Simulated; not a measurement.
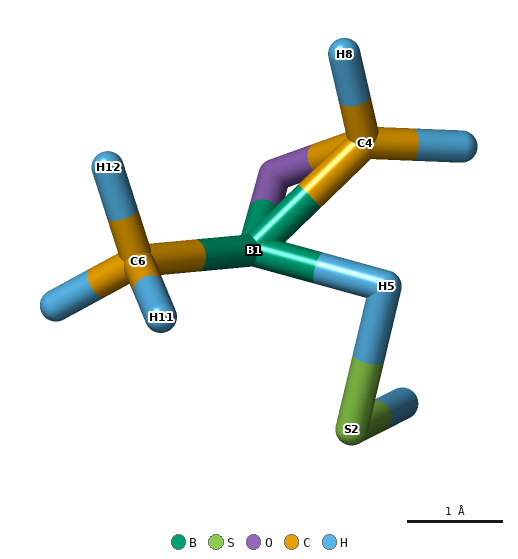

C2H7BOS, before the constrained relaxation. The picture is a stick view, seen at a tilt.

The reaction that was planned forms S2–H5, B1–C4 and breaks B1–S2, C4–H5 (atoms numbered from 1 in input order).

Method: RKS PBE0-D4/def2-SVP.

Input file:
```yaml
crystal:
  periodic: [false, false, false]
  atoms:
    - {symbol: B, position_ang: [-0.130400, -0.004500, -0.285200]}
    - {symbol: S, position_ang: [1.880500, -0.525400, -0.848800]}
    - {symbol: O, position_ang: [-0.460000, 1.275700, -0.639000]}
    - {symbol: C, position_ang: [0.022200, 1.284600, 0.699400]}
    - {symbol: H, position_ang: [1.164000, 0.156000, 0.471200]}
    - {symbol: C, position_ang: [-1.000900, -1.317000, -0.103500]}
    - {symbol: H, position_ang: [2.129400, 0.662300, -1.391300]}
    - {symbol: H, position_ang: [-0.756000, 1.392800, 1.449000]}
    - {symbol: H, position_ang: [0.828600, 2.002000, 0.830200]}
    - {symbol: H, position_ang: [-1.341700, -1.702000, -1.060900]}
    - {symbol: H, position_ang: [-0.448400, -2.113800, 0.387200]}
    - {symbol: H, position_ang: [-1.887200, -1.110600, 0.491700]}
basis:
  gaussian: {orbitals: def2-SVP}
hamiltonian: {xc: pbe0, dispersion: d4}
relax: {f_tol: 0.04, max_steps: 150, escape_saddle: false, constraints: [{distance: [1, 4]}, {distance: [0, 3]}, {distance: [0, 1]}, {distance: [3, 4]}]}
```

Run as
```bash
dft run in.yaml --threads 8 --pin off --events-out ev --progress --plain --max-ram 19148MiB
```

Predict the outcome.

Answer. The largest move after the best rigid fit is that of H10, 0.072 Å. By element the largest moves are H 0.072 Å, O 0.064 Å, S 0.040 Å, C 0.025 Å, B 0.006 Å. Near-neighbour distances that change, for instance: B1–H5 1.508 → 1.461 Å, S2–H7 1.329 → 1.351 Å, B1–C6 1.585 → 1.567 Å, B1–O3 1.368 → 1.386 Å. Among the angles between lasting bonds that change: H5–S2–H7 92.2° → 89.5°, O3–C4–H9 111.6° → 113.9°, B1–C4–H9 131.6° → 129.4°. After 4 accepted moves (5 points after the start) the energy has fallen by 5.80 kJ/mol. Largest force component left free by the constraints: 0.72 eV/Å at the start, 0.012 eV/Å at the end. The line search rejected the trial step at point 4 of the run, counted from 0. The run took 7 s on 8 threads of Arm Neoverse V1, with other jobs on the host.

The structure at the end:

```xyz
12

B    -0.1366   -0.0043   -0.2841
S     1.8602   -0.5494   -0.8741
O    -0.5231    1.2808   -0.6330
C     0.0093    1.2985    0.6834
H     1.1305    0.1555    0.4262
C    -0.9892   -1.3055   -0.0948
H     2.1571    0.6771   -1.3573
H    -0.7286    1.3545    1.4969
H     0.8610    1.9827    0.8104
H    -1.2730   -1.7149   -1.0775
H    -0.4503   -2.0960    0.4498
H    -1.9172   -1.0789    0.4541
```

The end point in the same view:

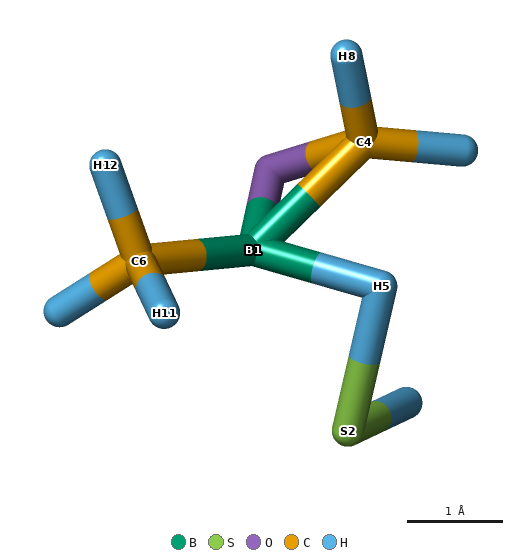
